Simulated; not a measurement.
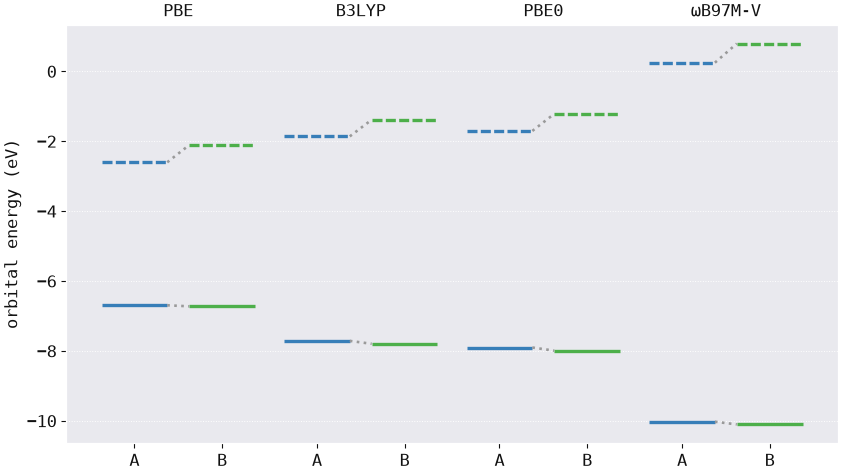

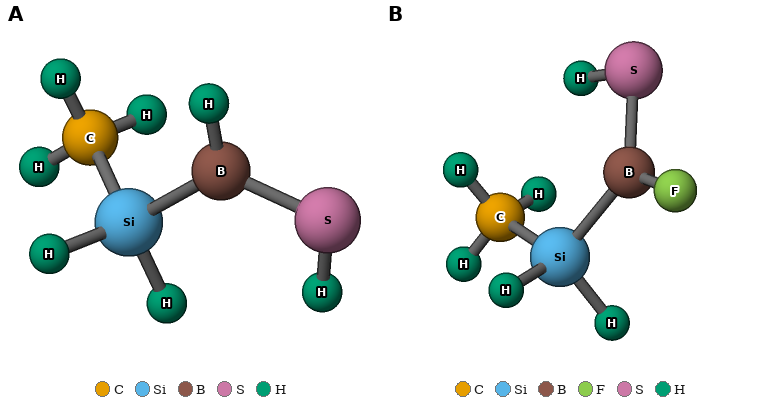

One change: A, CH₇BSSi (SMILES C[SiH2]BS), becomes B, CH₆BFSSi (SMILES C[SiH2]B(F)S). H on B is replaced by F. HOMO (solid) and LUMO (dashed) computed in def2-TZVPP at PBE0-D4/def2-TZVP geometries, both minima by their frequencies, gas phase. Empty levels above zero depend strongly on the basis.

> What does the change do to HOMO and LUMO?

PBE: the HOMO falls by 0.03 eV, the LUMO rises by 0.49 eV, and the separation goes from 4.09 to 4.61 eV. B3LYP: the HOMO falls by 0.08 eV, the LUMO rises by 0.48 eV, and the separation goes from 5.85 to 6.41 eV. PBE0: the HOMO falls by 0.09 eV, the LUMO rises by 0.49 eV, and the separation goes from 6.20 to 6.78 eV. ωB97M-V: the HOMO falls by 0.08 eV, the LUMO rises by 0.55 eV, and the separation goes from 10.28 to 10.90 eV.

> Do the functionals agree on the effect?

They agree on the direction for both levels; the HOMO shift lies between −0.09 and −0.03 eV and the LUMO shift between 0.48 and 0.55 eV, while the separations themselves differ by up to 6.3 eV between functionals.

Caveats: one conformer of each flexible molecule.
